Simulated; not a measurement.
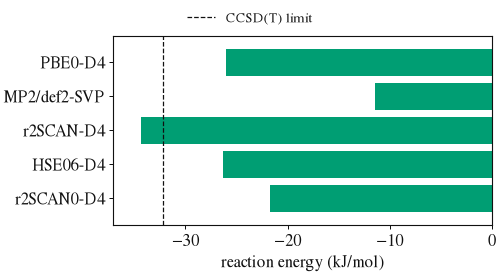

Electronic reaction energy of SnH₄O₂ ([OH][SnH2][OH]) → H₂ ([H][H]) + SnH₂O₂ ([OH][Sn][OH]) [singlet] (SMILES in brackets) at several levels (functionals in def2-TZVPP unless a basis is named), isolated molecules at PBE0-D4 triple-zeta geometries, minima by their frequencies, no zero-point or thermal terms. The line is frozen-core CCSD(T) at the basis limit (MP2 extrapolated from triple and quadruple zeta, plus CCSD(T) less MP2 in a smaller set). The distance of MP2/def2-SVP to the limit includes basis error. Core potentials past Kr. The limit lies 8.7 kJ/mol from CCSD(T)/def2-TZVPP, so the line itself is uncertain by a part of that.

**What range do the values span, the line included?**

From −34.3 kJ/mol (r2SCAN-D4) to −11.4 kJ/mol (MP2/def2-SVP).

**Which level comes closest to the line (CCSD(T) limit), and which misses most?**

Closest r2SCAN-D4 (−34.3 kJ/mol), against −32.2 kJ/mol; farthest MP2/def2-SVP (−11.4 kJ/mol).

Note: outer-core shells are correlated without core-valence functions, which makes the correlated values less sure; spin-orbit coupling is left out, and with Sn it can shift these values.
